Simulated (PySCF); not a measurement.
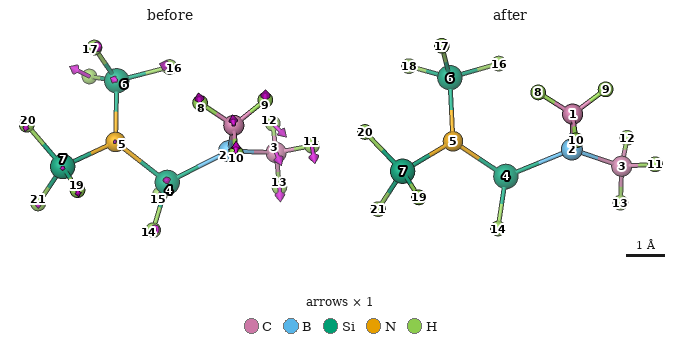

The structure of C2H14BNSi3 before (left) and after (right) a relaxation, at one scale. The purple arrows give the displacements, at their true length.

A ball-and-stick model, seen face on.

The start comes from GFN2-xTB. Its atoms were then displaced at random by about 0.01 Å.

Theory: PBE0-D3(BJ)/def2-SVP geometry optimisation, gas phase in PySCF 2.14.0, density-fitted response routines. 

Describe what moved and what it gained.

H18 moves most after the best rigid fit: 0.75 Å. By element the largest moves are H 0.75 Å, C 0.45 Å, Si 0.25 Å, B 0.09 Å, N 0.09 Å. Near-neighbour distances that change, for instance: B2–Si4 1.929 → 2.031 Å, C3–H12 1.073 → 1.111 Å, Si6–H18 1.463 → 1.496 Å, Si6–H16 1.470 → 1.498 Å. Bond angles that change, for instance: B2–Si4–H14 117.1° → 108.9°, B2–C1–H10 110.6° → 103.7°, B2–Si4–H15 118.9° → 112.1°. Among other motions, groups turn about B2–Si4 by about 25°. Over 14 geometry steps the energy falls by 7.88 kcal/mol. The run took 5.3 min on 1 thread of Arm Neoverse V1, with other jobs on the host.
